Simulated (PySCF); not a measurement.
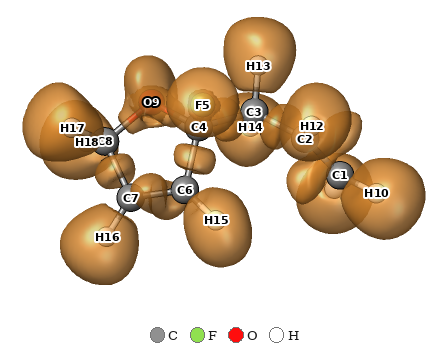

The picture shows: C₇H₉FO (SMILES C=CC[C@]1(F)C=CCO1). Isosurface of the ELF at 0.75 (orange), seen across its widest extent. Core shells and regions of very low density are left out.

Geometry: GFN2-xTB.

Computed with PBE0/pcSseg-1, SCF density, gas phase, non-relativistic (PySCF).

```xyz
18

C    -2.9427    0.1958   -0.3905
C    -2.0411    0.1482    0.5715
C    -0.8850   -0.8001    0.5961
C     0.4532   -0.0574    0.6127
F     0.4895    0.7178    1.7905
C     0.7119    0.8616   -0.5532
C     1.9345    0.6368   -1.0022
C     2.5646   -0.4625   -0.2055
O     1.5244   -0.9369    0.6417
H    -3.7628    0.8925   -0.3654
H    -2.9060   -0.4684   -1.2389
H    -2.0926    0.8253    1.4131
H    -0.9204   -1.4139    1.4994
H    -0.8917   -1.4545   -0.2763
H    -0.0134    1.5826   -0.8738
H     2.4516    1.1306   -1.8025
H     3.4071   -0.0927    0.3940
H     2.9101   -1.2982   -0.8224
```

**Where are the electrons localised?**

The surface consists of six regions between bonded C–C atoms (shared pairs), nine regions around hydrogen nuclei, one region on F in which the atom's valence shell and bonds are merged and one region on O in which the atom's valence shell and bonds are merged. Along the contacts the grid gives the following. C–C (1.32 Å): the ELF peaks at about 0.90 between the atoms: a short, multiple covalent bond. C–O (1.39 Å): the ELF peaks at about 0.90 between the atoms, as expected for a shared but strongly polarised pair.

Cost: the PBE0/pcSseg-1 NMR shielding run behind this (18 atoms in its input) took 27 s on one thread of AMD EPYC 9R45, with a peak memory of 0.87 GiB. The host was shared with other jobs.
